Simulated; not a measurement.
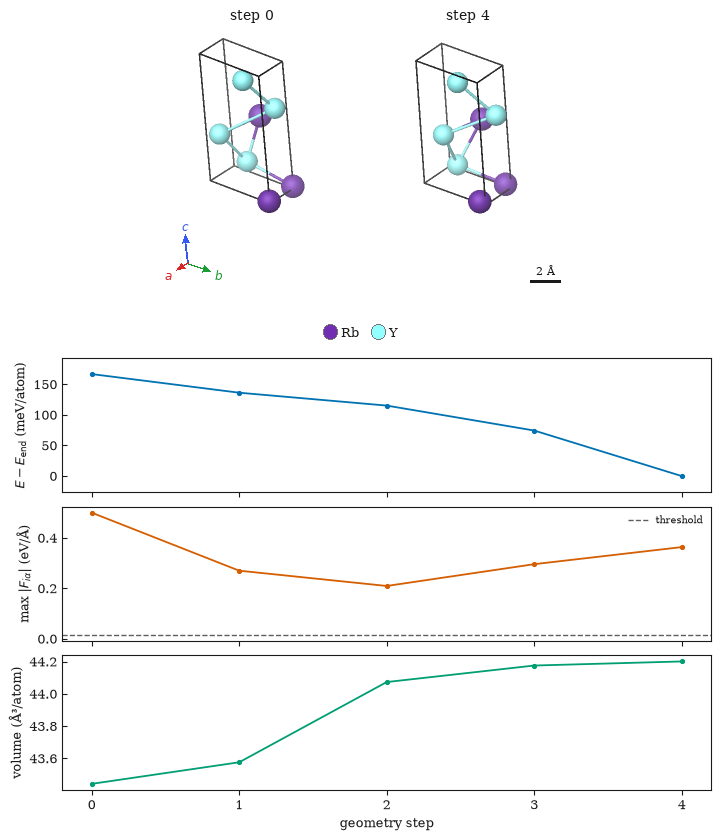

First and last geometry of a relaxation of a crystal of RbY$_{2}$ (built on the fluorite_225 type) (coarse preliminary run), with the history of the run. Style: ball-and-stick. Shown: the cell of the calculation, reduced to other axes, slightly off an axis. Lengths and directions refer to the drawn axes.

All numbers below come from DFT PBE, scalar-relativistic, plane waves, PAW. Set-up: plane-wave cutoff 420 eV; k-point mesh 6 × 6 × 6; occupations gaussian; smearing width 0.1 eV; no spin polarisation; cell and atoms relaxed; force threshold 0.015 eV/Å; at most 120 steps.

> Read the history and describe the run.

The run was cut off at its time limit before the relaxation converged, so the last structure is only a point on the way. The largest move relative to the cell is that of a Y atom, 0.72 Å along [−1 3 1]. Largest moves by element: Y 0.72 Å, Rb 0.47 Å. The drawn cell changes as follows: a 5.706 → 5.785 Å (+1.4 %), b 5.743 → 5.813 Å (+1.2 %), c 9.573 → 9.173 Å (−4.2 %), α 90.0° → 89.5°, β 73.8° → 76.1°, γ 61.2° → 63.1°; the volume changes by +1.7 %. Some distances before and after: Y–Y 4.107 → 5.463 Å, Y–Y 4.012 → 4.960 Å, Rb–Y 3.120 → 3.648 Å, Rb–Y 3.833 → 3.393 Å. The space group stays P1 (No. 1). After 4 geometry steps the energy has fallen by 167 meV per atom. The largest force component goes from 0.5 to 0.36 eV/Å. The pressure goes from 0.39 to −0.05 GPa.

```json
{"step": "0", "E − E(0), meV/atom": "0.00", "largest force component, eV/Å": "0.5003", "pressure, GPa": "0.39", "volume, Å³/atom": "43.443"}
{"step": "1", "E − E(0), meV/atom": "-30.48", "largest force component, eV/Å": "0.2703", "pressure, GPa": "0.27", "volume, Å³/atom": "43.576"}
{"step": "2", "E − E(0), meV/atom": "-51.53", "largest force component, eV/Å": "0.2096", "pressure, GPa": "0.14", "volume, Å³/atom": "44.074"}
{"step": "3", "E − E(0), meV/atom": "-92.33", "largest force component, eV/Å": "0.2960", "pressure, GPa": "0.09", "volume, Å³/atom": "44.176"}
{"step": "4", "E − E(0), meV/atom": "-166.80", "largest force component, eV/Å": "0.3638", "pressure, GPa": "-0.05", "volume, Å³/atom": "44.201"}
```

Run time: the PBE cell relaxation behind this (6 atoms in its input) was stopped at its time limit after 11 min of wall time on one thread of Arm Neoverse V1, with a peak memory of 0.98 GiB. Launch command: `dft run input.yaml --threads 1 --pin off --max-ram 2560MiB --backend cpu --events-out ev --progress --plain --runs-dir out`. The host was shared, and the program was a development build.
